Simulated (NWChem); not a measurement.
**Run report: B$_{2}$NH$_{3}$F, energy and gradient calculation**

The run: energy and gradient calculation of B$_{2}$NH$_{3}$F, multiplicity 2. Method and program: HF/3-21G, UHF (NWChem 7.3.0).

The geometry comes from this level: GFN2-xTB.

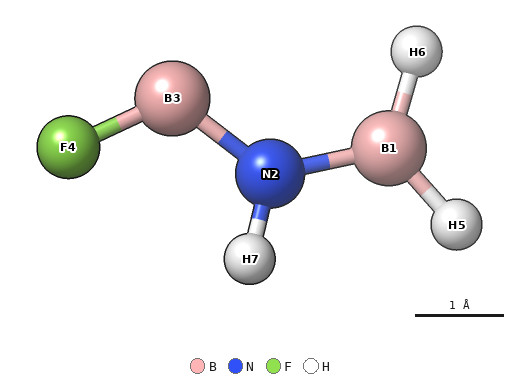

The structure (ball-and-stick view, seen on its broad side; atoms are numbered from 1 in the order of the input). Bond lengths as drawn: B–F 1.33 Å, B–H 1.17 Å, B–N 1.41 to 1.42 Å and H–N 1.02 Å.

### Input file
```
start struct
title "B2FH3N"
memory stack 880 mb heap 220 mb global 1100 mb

geometry noautosym nocenter noautoz
 B       -0.834950       0.732020       0.337180
 N        0.224240      -0.036960      -0.177230
 B        0.649060      -1.343980       0.160780
 F        1.698950      -1.831910      -0.501100
 H       -1.016200       1.806670      -0.089720
 H       -1.504970       0.274850       1.177700
 H        0.783870       0.399310      -0.907610
end

basis spherical bse
 B library 3-21G
 N library 3-21G
 F library 3-21G
 H library 3-21G
end

scf
 nopen 1
 uhf
 thresh 1e-08
 maxiter 80
 noprint "final vectors analysis"
end

task scf gradient
```

Machine: 1 thread of Intel Xeon (Sapphire Rapids), 16 GiB of memory available, shared host.

Launch command:
```bash
nwchem struct.nw > struct.out
```

### Log
```
Northwest Computational Chemistry Package (NWChem) 7.3.0
             --------------------------------------------------------

           Job information
           ---------------

    nwchem branch   = 7.3.0
    use scalapack   = T
    input           = struct.nw
    prefix          = struct.
    data base       = ./struct.db
    status          = startup
    nproc           =        1

           Memory information
           ------------------

    heap     =     28835840 doubles =      220.0 Mbytes
    stack    =    115343357 doubles =      880.0 Mbytes
    global   =    144179200 doubles =     1100.0 Mbytes (distinct from heap & stack)
    total    =    288358397 doubles =     2200.0 Mbytes
    verify   = yes
    hardfail = no

           Directory information
           ---------------------

  0 permanent = .
  0 scratch   = .

                                NWChem Input Module
                                -------------------

                                      B2FH3N
                                      ------

 Scaling coordinates for geometry "geometry" by  1.889725989
 (inverse scale =  0.529177249)

                             Geometry "geometry" -> ""
                             -------------------------

 Output coordinates in angstroms (scale by  1.889725989 to convert to a.u.)

  No.       Tag          Charge          X              Y              Z
 ---- ---------------- ---------- -------------- -------------- --------------
    1 B                    5.0000    -0.83495000     0.73202000     0.33718000
    2 N                    7.0000     0.22424000    -0.03696000    -0.17723000
    3 B                    5.0000     0.64906000    -1.34398000     0.16078000
    4 F                    9.0000     1.69895000    -1.83191000    -0.50110000
    5 H                    1.0000    -1.01620000     1.80667000    -0.08972000
    6 H                    1.0000    -1.50497000     0.27485000     1.17770000
    7 H                    1.0000     0.78387000     0.39931000    -0.90761000

      Atomic Mass
      -----------

      B                 11.009310
      N                 14.003070
      F                 18.998400
      H                  1.007825

 Effective nuclear repulsion energy (a.u.)      90.4374598211

            Nuclear Dipole moment (a.u.)
            ----------------------------
        X                 Y               Z
 ---------------- ---------------- ----------------
    26.8217880244   -32.7392759850    -5.8209985517

            XYZ format geometry
            -------------------
     7
 geometry
 B                    -0.83495000     0.73202000     0.33718000
 N                     0.22424000    -0.03696000    -0.17723000
 B                     0.64906000    -1.34398000     0.16078000
 F                     1.69895000    -1.83191000    -0.50110000
 H                    -1.01620000     1.80667000    -0.08972000
 H                    -1.50497000     0.27485000     1.17770000
 H                     0.78387000     0.39931000    -0.90761000

 ==============================================================================
                                internuclear distances
 ------------------------------------------------------------------------------
       center one      |      center two      | atomic units |  angstroms
 ------------------------------------------------------------------------------
    2 N                |   1 B                |     2.65762  |     1.40635
    3 B                |   2 N                |     2.67450  |     1.41528
    4 F                |   3 B                |     2.52010  |     1.33358
    5 H                |   1 B                |     2.21184  |     1.17046
    6 H                |   1 B                |     2.20735  |     1.16808
    7 H                |   2 N                |     1.92434  |     1.01832
 ------------------------------------------------------------------------------
                         number of included internuclear distances:          6
 ==============================================================================

 ==============================================================================
                                 internuclear angles
 ------------------------------------------------------------------------------
        center 1       |       center 2       |       center 3       |  degrees
 ------------------------------------------------------------------------------
    2 N                |   1 B                |   5 H                |   119.03
    2 N                |   1 B                |   6 H                |   118.76
    5 H                |   1 B                |   6 H                |   122.21
    1 B                |   2 N                |   3 B                |   130.07
    1 B                |   2 N                |   7 H                |   116.23
    3 B                |   2 N                |   7 H                |   113.70
    2 N                |   3 B                |   4 F                |   117.11
 ------------------------------------------------------------------------------
                            number of included internuclear angles:          7
 ==============================================================================

                      Basis "ao basis" -> "" (spherical)
                      -----
  [basis functions not shown]

 Summary of "ao basis" -> "" (spherical)
 ------------------------------------------------------------------------------
       Tag                 Description            Shells   Functions and Types
 ---------------- ------------------------------  ------  ---------------------
 B                           3-21G                   5        9   3s2p
 N                           3-21G                   5        9   3s2p
 F                           3-21G                   5        9   3s2p
 H                           3-21G                   2        2   2s

                                 NWChem SCF Module
                                 -----------------

                                      B2FH3N

  ao basis        = "ao basis"
  functions       =    42
  atoms           =     7
  alpha electrons =    15
  beta  electrons =    14
  charge          =   0.00
  wavefunction    = UHF
  input vectors   = atomic
  output vectors  = ./struct.movecs
  use symmetry    = F
  symmetry adapt  = F

 Summary of "ao basis" -> "ao basis" (spherical)
 ------------------------------------------------------------------------------
       Tag                 Description            Shells   Functions and Types
 ---------------- ------------------------------  ------  ---------------------
 B                           3-21G                   5        9   3s2p
 N                           3-21G                   5        9   3s2p
 F                           3-21G                   5        9   3s2p
 H                           3-21G                   2        2   2s

 Forming initial guess at       0.0s

      Superposition of Atomic Density Guess
      -------------------------------------

 Sum of atomic energies:        -203.15172322

      Non-variational initial energy
      ------------------------------

 Total energy =    -204.638431
 1-e energy   =    -457.063077
 2-e energy   =     161.987187
 HOMO         =      -0.124597
 LUMO         =       0.017899

 Starting SCF solution at       0.0s

 ----------------------------------------------
         Quadratically convergent UHF

 Convergence threshold     :          1.000E-08
 Maximum no. of iterations :           80
 Integral*density screening:          1.000E-10
 ----------------------------------------------

              iter       energy          gnorm     gmax       time
             ----- ------------------- --------- --------- --------
                 1     -203.8897971087  6.13D-01  1.37D-01      0.1
                 2     -203.9472076211  2.91D-01  7.22D-02      0.1
                 3     -203.9576540518  1.95D-02  5.10D-03      0.3
                 4     -203.9578028389  2.20D-04  6.75D-05      0.5
                 5     -203.9578028632  4.51D-08  1.36D-08      0.9
                 6     -203.9578028632  9.35D-10  2.55D-10      1.1

       Final UHF  results
       ------------------

         Total SCF energy =   -203.957802863179
      One electron energy =   -458.998706770975
      Two electron energy =    164.603444086687
 Nuclear repulsion energy =     90.437459821109

                       Sz =      0.5000
                 Sz(Sz+1) =      0.7500
                      S^2 =      0.7530

        Time for solution =      1.0s

          Final alpha eigenvalues
          -----------------------

              1
    1  -26.1722
    2  -15.5015
    3   -7.6624
    4   -7.5714
    5   -1.6036
    6   -1.1906
    7   -0.7854
    8   -0.7353
    9   -0.7058
   10   -0.6584
   11   -0.6569
   12   -0.5653
   13   -0.4858
   14   -0.4735
   15   -0.3749
   16    0.1050
   17    0.1910
   18    0.2674
   19    0.3311
   20    0.3516
   21    0.3713
   22    0.4297
   23    0.4358
   24    0.5947
   25    0.6227

          Final beta eigenvalues
          ----------------------

              1
    1  -26.1690
    2  -15.5000
    3   -7.6406
    4   -7.5713
    5   -1.5938
    6   -1.1840
    7   -0.7757
    8   -0.7128
    9   -0.6870
   10   -0.6557
   11   -0.6374
   12   -0.5623
   13   -0.4826
   14   -0.4764
   15    0.1131
   16    0.1214
   17    0.2244
   18    0.2807
   19    0.3403
   20    0.3587
   21    0.3920
   22    0.4351
   23    0.4569
   24    0.6251
   25    0.6446

 center of mass
 --------------
 x =   1.02945210 y =  -1.28788856 z =  -0.20634270

 moments of inertia (a.u.)
 ------------------
         265.753648075635         199.907612181974          62.993529032296
         199.907612181974         224.486846678368         -47.667602866054
          62.993529032296         -47.667602866054         431.027184904297

  Mulliken analysis of the total density
  --------------------------------------

    Atom       Charge   Shell Charges
 -----------   ------   -------------------------------------------------------
    1 B    5     4.56   1.99  0.41  1.20  0.49  0.47
    2 N    7     7.99   1.99  0.36  1.85  1.32  2.46
    3 B    5     4.27   1.99  0.39  1.00  0.49  0.39
    4 F    9     9.41   1.98  0.44  2.47  1.53  2.98
    5 H    1     1.07   0.47  0.60
    6 H    1     1.06   0.47  0.59
    7 H    1     0.65   0.43  0.22

  Mulliken analysis of the alpha density
  --------------------------------------

    Atom       Charge   Shell Charges
 -----------   ------   -------------------------------------------------------
    1 B    5     2.27   0.99  0.21  0.60  0.24  0.23
    2 N    7     3.98   0.99  0.18  0.93  0.66  1.21
    3 B    5     2.63   1.00  0.24  0.66  0.44  0.30
    4 F    9     4.71   0.99  0.22  1.25  0.76  1.49
    5 H    1     0.54   0.23  0.30
    6 H    1     0.53   0.24  0.29
    7 H    1     0.34   0.22  0.12

   Mulliken analysis of the beta density
   -------------------------------------

    Atom       Charge   Shell Charges
 -----------   ------   -------------------------------------------------------
    1 B    5     2.29   0.99  0.21  0.60  0.25  0.24
    2 N    7     4.01   0.99  0.18  0.93  0.66  1.25
    3 B    5     1.64   0.99  0.16  0.34  0.05  0.10
    4 F    9     4.69   0.99  0.22  1.22  0.77  1.49
    5 H    1     0.54   0.24  0.30
    6 H    1     0.53   0.24  0.29
    7 H    1     0.31   0.21  0.10

   Mulliken analysis of the spin density
   -------------------------------------

    Atom       Charge   Shell Charges
 -----------   ------   -------------------------------------------------------
    1 B    5    -0.01   0.00  0.00 -0.00 -0.00 -0.01
    2 N    7    -0.03   0.00  0.00  0.00 -0.00 -0.03
    3 B    5     0.99   0.00  0.08  0.33  0.39  0.20
    4 F    9     0.02   0.00  0.00  0.03 -0.00 -0.01
    5 H    1    -0.00  -0.00 -0.00
    6 H    1    -0.00  -0.00 -0.00
    7 H    1     0.03   0.01  0.02

       Multipole analysis of the density wrt the origin
       ------------------------------------------------

     L   x y z        total         alpha         beta         nuclear
     -   - - -        -----         -----         ----         -------
     0   0 0 0     -0.000000    -15.000000    -14.000000     29.000000

     1   1 0 0     -0.044876    -13.837973    -13.028691     26.821788
     1   0 1 0      0.396362     18.131072     15.004565    -32.739276
     1   0 0 1     -0.174915      2.326668      3.319415     -5.820999

     2   2 0 0    -19.536441    -74.733085    -72.768933    127.965576
     2   1 1 0      2.758393     69.357016     67.041737   -133.640359
     2   1 0 1      1.046520     20.186299     20.923383    -40.063163
     2   0 2 0    -19.985431    -96.643616    -85.547897    162.206082
     2   0 1 1     -0.616116    -13.423377    -16.691336     29.498596
     2   0 0 2    -17.242141    -19.506477    -17.006091     19.270427

                              NWChem Gradients Module
                              -----------------------

                                      B2FH3N

  wavefunction    =   UHF

                         UHF ENERGY GRADIENTS

    atom               coordinates                        gradient
                 x          y          z           x          y          z
   1 B      -1.577827   1.383317   0.637178    0.007953  -0.000999  -0.006460
   2 N       0.423752  -0.069844  -0.334916   -0.014057  -0.009896   0.017654
   3 B       1.226546  -2.539754   0.303830    0.005576   0.000962  -0.005380
   4 F       3.210550  -3.461808  -0.946942   -0.012345   0.013397   0.003559
   5 H      -1.920340   3.414111  -0.169546    0.002662  -0.008743   0.002405
   6 H      -2.843981   0.519391   2.225530    0.007045   0.002425  -0.007519
   7 H       1.481300   0.754586  -1.715134    0.003166   0.002855  -0.004259

                 ----------------------------------------
                 |  Time  |  1-e(secs)   |  2-e(secs)   |
                 ----------------------------------------
                 |  CPU   |       0.00   |       0.22   |
                 ----------------------------------------
                 |  WALL  |       0.00   |       0.22   |
                 ----------------------------------------

 Task  times  cpu:        1.3s     wall:        1.3s
 Total times  cpu:        1.3s     wall:        1.3s
```

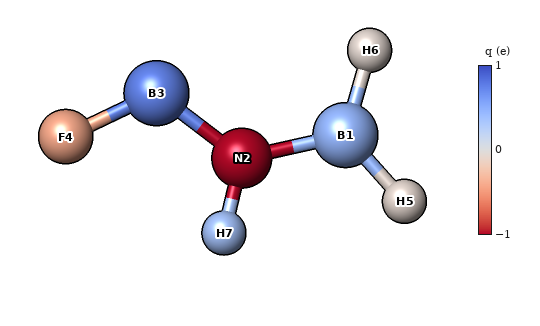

Mulliken charges, as the colour of each atom (ball-and-stick view, seen on its broad side; atoms are numbered from 1 in the order of the input). By element: B +0.44 to +0.73, N −0.99, F −0.41 and H −0.07 to +0.35 e.

### Results in brief

```csv
quantity,value
outcome,converged
total energy,−203.957803 hartree
basis functions,42
largest force,1.267 eV/Å
⟨S²⟩,0.753
dipole moment,1.11 D
wall time,1.8 s
peak memory,0.099 GiB
```
